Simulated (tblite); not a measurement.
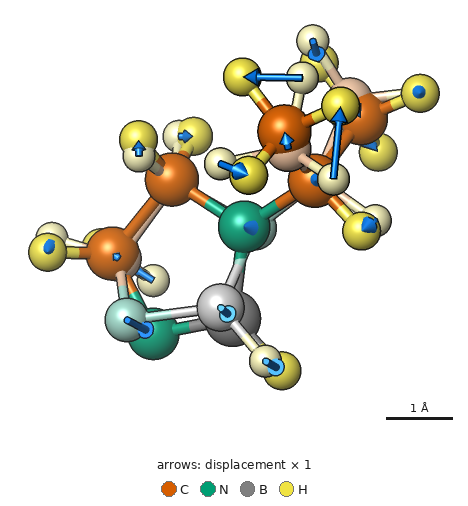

A relaxation of C5H12BN2 (multiplicity 2). The starting structure is drawn faded, the final one solid; blue arrows show the displacements, at their true length. The two geometries are superimposed by the best rigid fit.

Style: ball-and-stick. Shown from a free direction.

All numbers below come from tblite 0.8.0, GFN2-xTB geometry optimisation, gas phase. 

**What happened in the run?**

The atom that moves furthest after the best rigid fit is an H atom (1.13 Å). By element the largest moves are H 1.13 Å, N 0.88 Å, B 0.60 Å, C 0.32 Å. Among the contacts that change: B–N 1.521 → 1.407 Å, B–N 1.508 → 1.424 Å, C–H 1.126 → 1.087 Å, C–N 1.438 → 1.408 Å. Bond angles that change, for instance: C–N–B 113.4° → 128.6°, B–N–C 101.0° → 110.9°, N–C–C 100.6° → 108.1°. Among other motions, torsion angles change about C–C by about 55°, C–C by about 25°. Over 127 geometry steps the energy falls by 1.532 eV.

Timing: the GFN2-xTB geometry optimisation behind this (20 atoms in its input) took 0.95 s of wall time on one thread of Arm Neoverse V1, with a peak memory of 0.18 GiB. The host was shared, so the time is rough.
